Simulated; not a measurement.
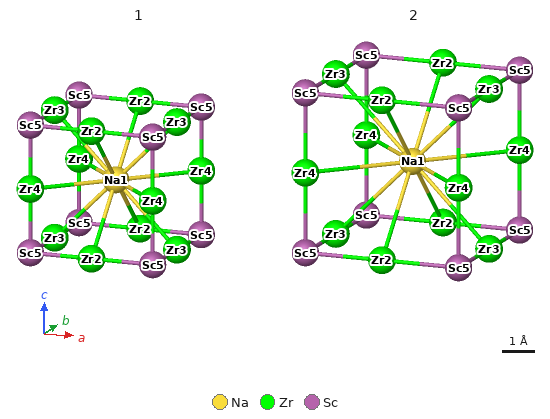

Two geometries of a crystal of NaZr3Sc (a generated structure, set up in Pm-3m) (coarse preliminary run), drawn at one scale. One is the start of a relaxation, the other its converged end. The picture is a ball-and-stick view of the cell of the calculation, seen slightly off an axis.

Level of theory: DFT PBE, scalar-relativistic, plane waves, PAW. Set-up: plane-wave cutoff 420 eV; k-point mesh 4 × 4 × 4; occupations gaussian; smearing width 0.1 eV; no spin polarisation; cell and atoms relaxed; force threshold 0.04 eV/Å; at most 70 steps.

### Which one is relaxed?

Structure 2 is the relaxed one. Over 7 accepted moves (9 points after the start) the energy falls by 10.994 eV per cell of the calculation. All forces vanish by symmetry, so only the cell relaxes. Pressure: 87.56 GPa at the start and −0.01 GPa at the end. At 2 points the geometry stayed and the basis and grid were re-selected for the new cell (energy shift of 0.285 eV per cell of the calculation at most each time). No atom moves by more than 0.005 Å relative to the cell. Cell: a = b = c 4.171 → 5.228 Å (+25.3 %). Volume +96.8 %. Among the contacts that change: Na1–Zr2 2.950 → 3.697 Å, Zr2–Zr3 2.950 → 3.697 Å, Zr2–Sc5 2.086 → 2.614 Å. The space group stays Pm-3m (No. 221). Cost: 14 s on 1 thread of Intel(R) Xeon(R) 6975P-C (Granite Rapids) (shared host), peak memory 0.46 GiB.

Limits of the set-up: the k-point mesh is coarse for a cell with partly filled bands.
